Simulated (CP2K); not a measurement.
**CH5BCl2S (SMILES C[B-]([SH2+])(Cl)Cl) at GFN2-xTB**

Aim: the energy difference between two shapes of CH5BCl2S at GFN2-xTB, from 2 runs. 

The calculation is run with CP2K 2026.2.

2 further runs of the same task are left out: 1 that didn't finish, 1 set aside as unsound or not needed.

### 1 The system as given

CH5BCl2S has 10 atoms, charge 0, and is taken as a singlet. As SMILES, `C[B-]([SH2+])(Cl)Cl`. Geometry: a rough force-field guess. This is one conformer, not always the lowest.

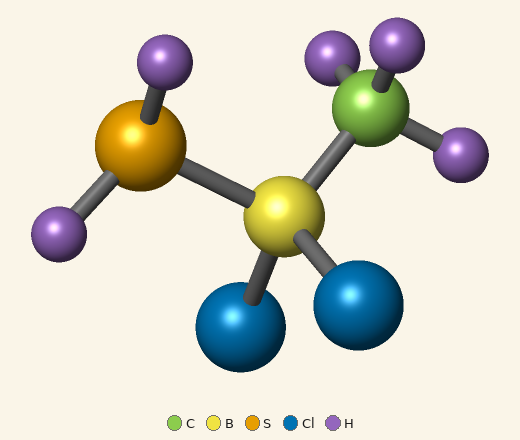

Viewed from a chosen angle; carbon green, boron yellow, sulfur amber, chlorine blue, hydrogen purple.

### 2 The energy at GFN2-xTB

run.inp reads:

```
&GLOBAL
   PROJECT_NAME run
   RUN_TYPE ENERGY
   PRINT_LEVEL MEDIUM
&END GLOBAL

&FORCE_EVAL
   METHOD Quickstep
   &DFT
      &QS
         METHOD XTB
         EPS_DEFAULT 1.0E-10
         &XTB
            GFN_TYPE TBLITE
            &TBLITE
               METHOD GFN2
            &END TBLITE
            CHECK_ATOMIC_CHARGES F
         &END XTB
      &END QS
      &POISSON
         PERIODIC NONE
         POISSON_SOLVER ANALYTIC
      &END POISSON
      &SCF
         SCF_GUESS ATOMIC
         EPS_SCF 1.0E-07
         MAX_SCF 150
         ADDED_MOS 2
         &DIAGONALIZATION
            ALGORITHM STANDARD
         &END DIAGONALIZATION
         &MIXING
            METHOD DIRECT_P_MIXING
            ALPHA 0.4
         &END MIXING
         &SMEAR ON
            METHOD FERMI_DIRAC
            ELECTRONIC_TEMPERATURE [K] 300
         &END SMEAR
      &END SCF
      &PRINT
         &MOMENTS
            PERIODIC F
            REFERENCE COM
            MAX_MOMENT 1
         &END MOMENTS
         &MO ON
            ENERGIES T
            OCCUPATION_NUMBERS T
            NDIGITS 6
            &EACH
               QS_SCF 0
            &END EACH
            ADD_LAST NUMERIC
         &END MO
         &HIRSHFELD OFF
         &END HIRSHFELD
      &END PRINT
   &END DFT
   &SUBSYS
      &CELL
         ABC 20.8 19.5 19.9
         PERIODIC NONE
      &END CELL
      &COORD
         C      8.940800     9.038750    10.498800
         B     10.155500     9.664250     9.697800
         S     11.687400     9.241550    10.596000
         Cl    10.302100     8.946050     7.992200
         Cl    10.019000    11.504450     9.545200
         H      8.973900     7.995550    10.570500
         H      8.870800     9.525350    11.509300
         H      7.998300     9.352850     9.933700
         H     11.686600     9.804350    11.907800
         H     12.801700     9.738350     9.950700
      &END COORD
   &END SUBSYS
&END FORCE_EVAL
```

Started as:

```
$ OMP_NUM_THREADS=1 cp2k.psmp -i run.inp > run.out 2>&1
```

What it wrote:

```text
CP2K| version string:                                       CP2K version 2026.2
 CP2K| Input file name                                                   run.inp

 GLOBAL| Basis set file name                                           BASIS_SET
 GLOBAL| Potential file name                                           POTENTIAL
 GLOBAL| Coordinate file name                                      __STD_INPUT__
 GLOBAL| Method name                                                        CP2K
 GLOBAL| Project name                                                        run
 GLOBAL| Run type                                                         ENERGY
 GLOBAL| FFT library                                                       FFTW3
 GLOBAL| Diagonalization library                                       ScaLAPACK
 GLOBAL| Global print level                                               MEDIUM
 GLOBAL| Total number of message passing processes                             1
 GLOBAL| Number of threads for this process                                    1
 GLOBAL| CPU model name                                                  UNKNOWN

 CELL| Volume [angstrom^3]:                                          8071.440000
 CELL| Vector a [angstrom]:      20.800     0.000     0.000   |a| =    20.800000
 CELL| Vector b [angstrom]:       0.000    19.500     0.000   |b| =    19.500000
 CELL| Vector c [angstrom]:       0.000     0.000    19.900   |c| =    19.900000
 CELL| Angle (b,c), alpha [degree]:                                    90.000000
 CELL| Angle (a,c), beta  [degree]:                                    90.000000
 CELL| Angle (a,b), gamma [degree]:                                    90.000000
 CELL| Numerically orthorhombic:                                             YES
 CELL| Periodicity                                                          NONE

 GENERATE|  Preliminary Number of Bonds generated:                             0
 GENERATE|  Achieved consistency in connectivity generation.

                  #####   #####        #     #   #     #       #
                 #     # #     #      #    ##### #     #   # #####  ####
                 #     # #           #       #   ###   #       #   #    #
                 #     #  #####     #        #   #  #  #   #   #   ######
                 #   # #       #   #         #   #   # #   #   #   #
                 #    #  #     #  #          #   #  #  # # #   #    #   #
                  #### #  #####  #           #   ###   ##  #   #     ###

                                   GFN2-xTB
                                 Version 0.0

 xTB| Parameter file                                             xTB1_parameters
 xTB| Basis expansion STO-NG                                                   6
 xTB| Basis expansion STO-NG for Hydrogen                                      4
 xTB| Repulsive pair potential accuracy                               0.1000E-09
 xTB| Repulsive enhancement factor                                      0.000000
 xTB| Halogen interaction potential                                            T
 xTB| Halogen interaction potential cutoff radius                         20.000
 xTB| Nonbonded interactions                                                   F
 xTB| vdW potential type:                                              DFTD3(BJ)
 xTB| D3 Dispersion: Parameter                                         dftd3.dat
 xTB| Huckel constants ks kp kd                        1.850     2.250     2.000
 xTB| Huckel constants ksp k2sh                                  2.080     2.850
 xTB| Mataga-Nishimoto exponent                                            2.000
 xTB| Repulsion potential exponent                                         1.500
 xTB| Coordination number scaling kcn(s) kcn(p) kc     0.006    -0.003    -0.005
 xTB| Electronegativity scaling                                           -0.007
 xTB| Halogen potential scaling kxr kx2                          1.300     0.440
 xTB| SCC mixer:                                                       AUTO
 xTB| tblite accuracy:                                                 1.000E+00
 xTB| tblite SCC mixer damping:                                            0.400
 xTB| tblite SCC mixer iterations:                                           250
 xTB| tblite SCC mixer memory:                                               250
 xTB| tblite SCC mixer solver:                                         GVD
 xTB| tblite SCC mixer omega0:                                         1.000E-02
 xTB| tblite SCC mixer min weight:                                     1.000E+00
 xTB| tblite SCC mixer max weight:                                     1.000E+05
 xTB| tblite SCC mixer weight factor:                                  1.000E-02

 ATOMIC KIND INFORMATION

  1. Atomic kind: C                                     Number of atoms:       1

     Orbital Basis Set                                                 C _STO-4G

       Number of orbital shell sets:                                           2
       Number of orbital shells:                                               2
       Number of primitive Cartesian functions:                                8
       Number of Cartesian basis functions:                                    4
       Number of spherical basis functions:                                    4
       Norm type:                                                              3

     AE Potential information for                                         Carbon
       Gaussian exponent of the core charge distribution:               3.373250
       Electronic configuration (s p d ...):                       2   2   0   0

[... 117 lines left out ...]
 POISSON| Solver                                                        ANALYTIC
 POISSON| Periodicity                                                       NONE

 Extrapolation method: initial_guess

 Number of electrons:                                                         32
 Number of occupied orbitals:                                                 16
 Number of molecular orbitals:                                                40

 Number of orbital functions:                                                 40
 Number of independent orbital functions:                                     40

 SCF WAVEFUNCTION OPTIMIZATION

  Step     Update method      Time    Convergence         Total energy    Change
  ------------------------------------------------------------------------------
     1 TBLite/Diag 0.40E+00    0.0     1.28399548       -16.6301767631 -1.66E+01
     2 TBLite/Diag 0.40E+00    0.0     1.36500370       -17.6893106584 -1.06E+00
     3 TBLite/Diag 0.40E+00    0.0     0.32264663       -18.2686138418 -5.79E-01
     4 TBLite/Diag 0.40E+00    0.0     0.05150480       -18.2844272021 -1.58E-02
     5 TBLite/Diag 0.40E+00    0.0     0.00787107       -18.2848913528 -4.64E-04
     6 TBLite/Diag 0.40E+00    0.0     0.00750014       -18.2852559627 -3.65E-04
     7 TBLite/Diag 0.40E+00    0.0     0.00579796       -18.2853075974 -5.16E-05
     8 TBLite/Diag 0.40E+00    0.0     0.00331668       -18.2853409658 -3.34E-05
     9 TBLite/Diag 0.40E+00    0.0     0.00090491       -18.2853412353 -2.69E-07
    10 TBLite/Diag 0.40E+00    0.0     0.00043808       -18.2853422083 -9.73E-07
    11 TBLite/Diag 0.40E+00    0.0     0.00024165       -18.2853422634 -5.51E-08
    12 TBLite/Diag 0.40E+00    0.0     0.00023552       -18.2853422785 -1.51E-08
    13 TBLite/Diag 0.40E+00    0.0     0.00016451       -18.2853423222 -4.37E-08
    14 TBLite/Diag 0.40E+00    0.0     0.00003941       -18.2853423296 -7.42E-09
    15 TBLite/Diag 0.40E+00    0.0     0.00005205       -18.2853423312 -1.61E-09
    16 TBLite/Diag 0.40E+00    0.0     0.00001515       -18.2853423314 -1.29E-10
    17 TBLite/Diag 0.40E+00    0.0     0.00000486       -18.2853423314 -3.68E-11
    18 TBLite/Diag 0.40E+00    0.0     0.00000211       -18.2853423314 -4.29E-12
    19 TBLite/Diag 0.40E+00    0.0     0.00000205       -18.2853423314 -2.11E-12
    20 TBLite/Diag 0.40E+00    0.0     0.00000116       -18.2853423314 -2.47E-12
    21 TBLite/Diag 0.40E+00    0.0     0.00000028       -18.2853423314 -2.06E-13
    22 TBLite/Diag 0.40E+00    0.0     0.00000009       -18.2853423314  2.13E-14

  *** SCF run converged in    22 steps ***

  Core Hamiltonian energy:                                    -18.42971320016742
  Repulsive potential energy:                                   0.08264060358625
  Electrostatic energy:                                         0.06964032273374
  Self-consistent dispersion energy:                           -0.00792024996273
  Non-self consistent dispersion energy:                        0.00001019239557
  Correction for halogen bonding:                               0.00000000000000
  Electronic entropic energy:                                  -0.00000000000000
  Fermi energy:                                                -0.28584439569564

  Total energy:                                               -18.28534233141459
  Total energy (extrapolated to T->0):                        -18.28534233141459

 MULLIKEN POPULATION ANALYSIS

  # Atom   Element   Kind        Atomic population                    Net charge
       1     C          1                 4.195146                     -0.195146
       2     B          2                 2.596255                      0.403745
       3     S          3                 6.012303                     -0.012303
[... 6 lines of this table left out ...]
      10     H          5                 0.780742                      0.219258
 # Total charge                          32.000000                      0.000000

 TB_DIPOLE| Dipole type                                             non-periodic
 TB_DIPOLE| Ref. Point [Bohr]      19.68855063      18.50532397      18.00796352
 TB_DIPOLE| Moment [a.u.]           1.67959340      -0.76078126       2.17274003
 TB_DIPOLE| Moment [Debye]          4.26910019      -1.93371291       5.52255377
 TB_DIPOLE| Derivative [a.u.]       0.00000000       0.00000000       0.00000000

 MO| EIGENVALUES AND OCCUPATION NUMBERS
 MO|
 MO|  Index      Eigenvalue [a.u.]        Eigenvalue [eV]             Occupation
 MO|      1              -1.033876             -28.133191               2.000000
 MO|      2              -1.032010             -28.082412               2.000000
 MO|      3              -0.791938             -21.549717               2.000000
[... 36 lines of this table left out ...]
 MO|     40               0.505524              13.756008               0.000000
 MO| Sum:                                                              32.000000
 MO| E(Fermi):           -0.285844 a.u.         -7.778222 eV
 MO| Band gap:            0.145960 a.u.          3.971767 eV

 ENERGY| Total FORCE_EVAL ( QS ) energy [hartree]            -18.285342331414590

 MEMORY| Estimated peak process memory [MiB]                                 140

 -------------------------------------------------------------------------------
 ----                             MULTIGRID INFO                            ----
 -------------------------------------------------------------------------------
 total grid count     :          1722              cutoff [a.u.]            1.00

 -------------------------------------------------------------------------------
 -                                                                             -
 -                                T I M I N G                                  -
 -                                                                             -
 -------------------------------------------------------------------------------
 SUBROUTINE                       CALLS  ASD         SELF TIME        TOTAL TIME
                                MAXIMUM       AVERAGE  MAXIMUM  AVERAGE  MAXIMUM
 CP2K                                 1  1.0    0.004    0.004    0.090    0.090
 qs_energies                          1  2.0    0.000    0.000    0.079    0.079
 scf_env_do_scf                       1  3.0    0.000    0.000    0.073    0.073
 scf_env_do_scf_inner_loop           22  4.0    0.009    0.009    0.073    0.073
 qs_scf_new_mos                      22  5.0    0.000    0.000    0.046    0.046
 calculate_dm_sparse                 23  6.0    0.000    0.000    0.024    0.024
 cp_dbcsr_plus_fm_fm_t               23  7.0    0.000    0.000    0.024    0.024
 dbcsr_multiply_generic              23  8.0    0.001    0.001    0.018    0.018
 qs_ks_update_qs_env                 22  5.0    0.000    0.000    0.013    0.013
 rebuild_ks_matrix                   22  6.0    0.000    0.000    0.012    0.012
 build_tblite_ks_matrix              22  7.0    0.011    0.011    0.012    0.012
 eigensolver                         23  6.0    0.001    0.001    0.009    0.009
 copy_dbcsr_to_fm                    45  6.4    0.001    0.001    0.009    0.009
 make_m2s                            46  9.0    0.001    0.001    0.009    0.009
 dbcsr_complete_redistribute         91  8.2    0.005    0.005    0.008    0.008
 -------------------------------------------------------------------------------

 -------------------------------------------------------------------------------
```

Run time: 0.49 s. Hardware: 1 thread of Arm Neoverse N1, shared host; peak memory 0.14 GiB.

(Part 1 of 2 ends here.)
